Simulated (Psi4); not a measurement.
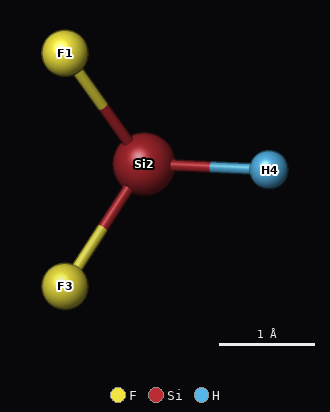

**Figure 1.** The structure as given in the input (ball-and-stick view, seen on its broad side; atoms are numbered from 1 in the order of the input).

**Single-point calculation of SiHF$_{2}$**

The run: single-point calculation of SiHF$_{2}$, multiplicity 2, SMILES F[SiH]F. Method and program: M06-2X/cc-pVTZ, UKS (Psi4 1.11).

The geometry comes from this level: GFN2-xTB.

Input file (calc.py)
```python
import psi4

psi4.set_memory(1600000000)
psi4.set_num_threads(1)
psi4.core.set_output_file('output.dat', False)

m = psi4.geometry("""
0 2
F      1.226950     0.652980    -0.410280
Si    -0.028060    -0.342890    -0.301090
F     -1.234200     0.716240    -0.252780
H      0.035310    -1.026330     0.964150
symmetry c1
""")

options = {'basis': 'cc-pVTZ', 'reference': 'uks', 'puream': True, 'scf_type': 'cd', 'dft_radial_points': 99, 'dft_spherical_points': 590, 'cholesky_tolerance': 1e-05, 'maxiter': 150}
psi4.set_options(options)

energy_value = psi4.energy('m06-2x', molecule=m)
print('E =', round(energy_value, 9))
```

Command:
```bash
python calc.py
```

What the program printed
```
=> Loading Basis Set <=

    Name: CC-PVTZ
    Role: ORBITAL
    Keyword: BASIS

         ---------------------------------------------------------
                                   SCF
                              UKS Reference
                        1 Threads,   1525 MiB Core
         ---------------------------------------------------------

  ==> Geometry <==

    Molecular point group: c1
    Full point group: C1

    Geometry (in Angstrom), charge = 0, multiplicity = 2:

       Center              X                  Y                   Z               Mass
    ------------   -----------------  -----------------  -----------------  -----------------
         F            1.240195208196     0.423280592315    -0.110959408819    18.998403162730
         SI          -0.014814791804    -0.572589407685    -0.001769408819    27.976926534650
         F           -1.220954791804     0.486540592315     0.046540591181    18.998403162730
         H            0.048555208196    -1.256029407685     1.263470591181     1.007825032230

  Running in c1 symmetry.

  Rotational constants: A =      0.83100  B =      0.28473  C =      0.21977 [cm^-1]
  Rotational constants: A =  24912.67574  B =   8536.13387  C =   6588.44187 [MHz]
  Nuclear repulsion =  109.410123050686849

  Charge       = 0
  Multiplicity = 2
  Electrons    = 33
  Nalpha       = 17
  Nbeta        = 16

  ==> Algorithm <==

  SCF Algorithm Type is CD.
  DIIS enabled.
  MOM disabled.
  Fractional occupation disabled.
  Guess Type is SAD.
  Energy threshold   = 1.00e-06
  Density threshold  = 1.00e-06
  Integral threshold = 1.00e-12

  ==> Primary Basis <==

  Basis Set: CC-PVTZ
    Blend: CC-PVTZ
    Number of shells: 38
    Number of basis functions: 108
    Number of Cartesian functions: 124
    Spherical Harmonics?: true
    Max angular momentum: 3

  ==> DFT Potential <==

   => LibXC <=

    Version 7.1.2

   => Composite Functional: M06-2X <=

    Deriv               =              1
    GGA                 =           TRUE
    Meta                =           TRUE

    Exchange Hybrid     =           TRUE
    MP2 Hybrid          =          FALSE

   => Exchange Functionals <=

    1.0000   XC_HYB_MGGA_X_M06_2X

   => Exact (HF) Exchange <=

    0.5400               HF

   => Correlation Functionals <=

    1.0000   XC_MGGA_C_M06_2X

   => LibXC Density Thresholds  <==

    XC_MGGA_C_M06_2X:  1.00E-12
    XC_HYB_MGGA_X_M06_2X:  1.00E-15

   => Molecular Quadrature <=

    Radial Scheme          =       TREUTLER
    Pruning Scheme         =           NONE
    Nuclear Scheme         =       TREUTLER

    Blocking Scheme        =         OCTREE
    BS radius alpha        =              1
    Pruning alpha          =              1
    Radial Points          =             99
    Spherical Points       =            590
    Total Points           =         225156
    Total Blocks           =           1674
    Max Points             =            256
    Max Functions          =            108
    Weights Tolerance      =       1.00E-15

  ==> Integral Setup <==
```

Standard output
```
Traceback (most recent call last):
  [frames left out]
RuntimeError:
Fatal Error: Disk algorithm for CD JK not implemented.
```

Outcome

- outcome: refused by the program
- hardware: 1 thread of Intel Xeon @ 2.50GHz (Skylake/Cascade Lake), 64 GiB of memory available, shared host

The program refused the input: “Fatal Error: Disk algorithm for CD JK not implemented.”

Cost: the Psi4 run behind this (4 atoms in its input) lasted 3.3 s of wall time on one thread of Intel Xeon Platinum 8259CL (Skylake/Cascade Lake). The machine was shared, so the time is rough.
